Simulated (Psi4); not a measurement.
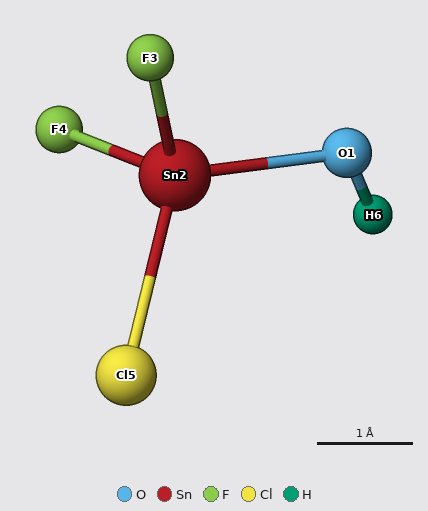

The input geometry (ball-and-stick view, seen at a tilt; atoms are numbered from 1 in the order of the input). Sticks mark near contacts. Bond lengths as drawn: Cl–Sn 2.28 Å, F–Sn 1.88 to 1.89 Å, H–O 0.96 Å and O–Sn 1.92 Å.

## Single-point calculation of SnHClOF2

The run: single-point calculation of SnHClOF2, SMILES [OH][Sn]([F])([F])[Cl]. Method and program: TPSS/def2-SVP, RKS (Psi4 1.11).

The geometry comes from this level: PBE0-D4/def2-TZVP.

## The input (input.dat)
```
memory 1.6 GB

molecule {
  O     -0.87683292     0.53649325     2.78980268
  Sn     0.47696687    -0.33202488    -0.46770722
  F      3.74638204    -1.61855043     0.10714747
  F     -1.40463343    -2.99918433    -1.92695373
  Cl     0.62247579     2.91131207    -3.29643825
  H     -2.48498985     1.38063391     2.70703267
  units bohr
  symmetry c1
}

set globals {
  basis                def2-SVP
  puream               true
  scf_type             cd
  dft_radial_points    99
  dft_spherical_points 590
  cholesky_tolerance   1e-05
}

e_tot = energy('tpss')
```

Machine: 1 thread of Intel Xeon (Granite Rapids), 12 GiB of memory available, shared host.

Launched with:
```bash
psi4 -n 1 input.dat output.dat
```

## The program's output
```
Psi4 1.11 release

   => Loading Basis Set <=

    Name: DEF2-SVP
    Role: ORBITAL
    Keyword: BASIS

    !!!  WARNING: ECP capability is in beta. Please check occupations closely.  !!!

         ---------------------------------------------------------
                                   SCF
                              RKS Reference
                        1 Threads,   1525 MiB Core
         ---------------------------------------------------------

  ==> Geometry <==

    Molecular point group: c1
    Full point group: C1

    Geometry (in Bohr), charge = 0, multiplicity = 1:

       Center              X                  Y                   Z               Mass
    ------------   -----------------  -----------------  -----------------  -----------------
         O           -1.386274563568     0.611597894126     3.545384122865    15.994914619570
         SN          -0.032474773568    -0.256920235874     0.287874222865   119.902201630000
         F            3.236940396432    -1.543445785874     0.862728912865    18.998403162730
         F           -1.914075073568    -2.924079685874    -1.171372287135    18.998403162730
         CL           0.113034146432     2.986416714126    -2.540856807135    34.968852682000
         H           -2.994431493568     1.455738554126     3.462614112865     1.007825032230

  Running in c1 symmetry.

  Rotational constants: A =      0.09630  B =      0.05917  C =      0.05874 [cm^-1]
  Rotational constants: A =   2887.01225  B =   1774.00186  C =   1760.94883 [MHz]
  Nuclear repulsion =  367.174480055601464

  Charge       = 0
  Multiplicity = 1
  Electrons    = 66
  Nalpha       = 33
  Nbeta        = 33

  ==> Algorithm <==

  SCF Algorithm Type is CD.
  DIIS enabled.
  MOM disabled.
  Fractional occupation disabled.
  Guess Type is SAD.
  Energy threshold   = 1.00e-06
  Density threshold  = 1.00e-06
  Integral threshold = 1.00e-12

  ==> Primary Basis <==

  Basis Set: DEF2-SVP
    Blend: DEF2-SVP
    Number of shells: 39
    Number of basis functions: 91
    Number of Cartesian functions: 97
    Spherical Harmonics?: true
    Max angular momentum: 2

  Core potential: DEF2-SVP
    Number of shells: 4
    Number of ECP primitives: 18
    Number of ECP core electrons: 28
    Max angular momentum: 3

  ==> DFT Potential <==

   => LibXC <=

    Version 7.1.2

   => Composite Functional: TPSS <=

    TPSS Meta-GGA XC Functional

    Deriv               =              1
    GGA                 =           TRUE
    Meta                =           TRUE

    Exchange Hybrid     =          FALSE
    MP2 Hybrid          =          FALSE

   => Exchange Functionals <=

    1.0000   XC_MGGA_X_TPSS

   => Correlation Functionals <=

    1.0000   XC_MGGA_C_TPSS

   => LibXC Density Thresholds  <==

    XC_MGGA_C_TPSS:  1.00E-15
    XC_MGGA_X_TPSS:  1.00E-15

   => Molecular Quadrature <=

    Radial Scheme          =       TREUTLER
    Pruning Scheme         =           NONE
    Nuclear Scheme         =       TREUTLER

    Blocking Scheme        =         OCTREE
    BS radius alpha        =              1
    Pruning alpha          =              1
    Radial Points          =             99
    Spherical Points       =            590
    Total Points           =         333178
    Total Blocks           =           2480
    Max Points             =            256
    Max Functions          =             87
    Weights Tolerance      =       1.00E-15

  ==> Integral Setup <==

RuntimeError:
Fatal Error: Disk algorithm for CD JK not implemented.

Printing out the relevant lines from the Psithon --> Python processed input file:
    core.set_global_option("PUREAM", "true")
    core.set_global_option("SCF_TYPE", "cd")
    core.set_global_option("DFT_RADIAL_POINTS", 99)
    core.set_global_option("DFT_SPHERICAL_POINTS", 590)
    core.set_global_option("CHOLESKY_TOLERANCE", 1e-05)
--> e_tot = energy('tpss')

!----------------------------------------------------------------------------------!
!                                                                                  !
! Fatal Error: Disk algorithm for CD JK not implemented.                           !
!                                                                                  !
!----------------------------------------------------------------------------------!

    Psi4 run time: 0:00:00.56
```

## Outcome

```tsv
quantity	value
outcome	refused by the program
```

## Diagnosis

The program refused the input: “Fatal Error: Disk algorithm for CD JK not implemented.”

Time and hardware: the Psi4 run behind this (6 atoms in its input) lasted 1.4 s of wall time on one thread of Intel Xeon 6975P-C (Granite Rapids). The machine was shared with other jobs.
